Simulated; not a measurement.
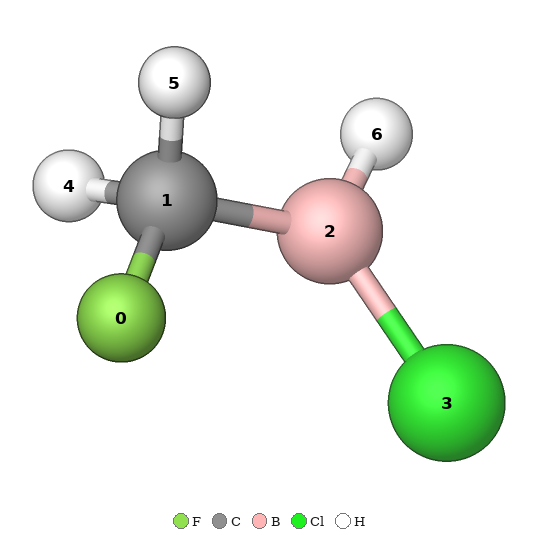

The structure as it stands in the input. Atoms are numbered from 0, in the order of the input.

The calculation was set up as follows.

```yaml
crystal:
  periodic: [false, false, false]
  atoms:
    - {symbol: F, position_ang: [-1.411693, 0.980643, 0.176961]}
    - {symbol: C, position_ang: [-0.072312, 0.653403, 0.197557]}
    - {symbol: B, position_ang: [0.277680, -0.800731, -0.233946]}
    - {symbol: Cl, position_ang: [-0.939686, -1.936129, -0.710080]}
    - {symbol: H, position_ang: [0.471867, 1.358023, -0.449549]}
    - {symbol: H, position_ang: [0.316659, 0.827431, 1.212340]}
    - {symbol: H, position_ang: [1.418682, -1.150741, -0.238983]}
basis:
  gaussian: {orbitals: def2-SVP}
hamiltonian: {xc: {name: revPBE}, dispersion: d3bj}
md: {timestep: 1 fs, n_steps: 50, ensemble: nvt_nose_hoover, temperature: 500, initial_velocities: maxwell_boltzmann, seed: 906}
```

Command:

```sh
dft run in.yaml --threads 2 --pin off --events-out ev --progress --plain --max-ram 4352MiB
```

Result (its end):

```
mean field -16991.00033595 eV, -624.4077454324 hartree, gradient 1.7e-5 eV, S^2 0.000000; 1 other end points of the search recorded, 0 dependent functions left out
the calculation of the forces begins
reference -16991.00036824 eV, -624.4077466192 hartree; 20, 20 occupied and 55, 55 virtual orbitals, 829 factors
md step    50: t =    50.00 fs  T =   343.0 K  F+E_penalty+E_count = -16991.29190917 eV  E_kin = 0.221677 eV  conserved = -16991.08948781 eV  (26 SCF iters, 3 dispersion substeps)
Total energy: -16991.29194147 eV, -624.4184617376 hartree
Atom 0 at    -1.411109     0.918858     0.197865 Å, force    -0.113513     0.397498     0.323645 eV/Å
Atom 1 at    -0.027641     0.727091     0.149437 Å, force    -0.442160    -0.611781     0.424107 eV/Å
Atom 2 at     0.266835    -0.808396    -0.148678 Å, force    -0.761218     0.595878    -0.300770 eV/Å
Atom 3 at    -0.950080    -1.929163    -0.729328 Å, force    -0.241519     0.142070     0.034541 eV/Å
Atom 4 at     0.362779     1.419291    -0.616850 Å, force     0.454595     0.018560    -0.361387 eV/Å
Atom 5 at     0.477109     1.043161     1.117272 Å, force    -0.402064    -0.167515    -0.347891 eV/Å
Atom 6 at     1.305867    -1.304073    -0.034742 Å, force     1.505880    -0.374710     0.227755 eV/Å
Dipole moment:     0.355300     0.104575     0.031339 e Å
```

The calculation finished and met its thresholds.

The calculation behind this (7 atoms in its input) took 48 s on 2 threads of Arm Neoverse V1. The host was shared, so the time is rough. The program was a development build.
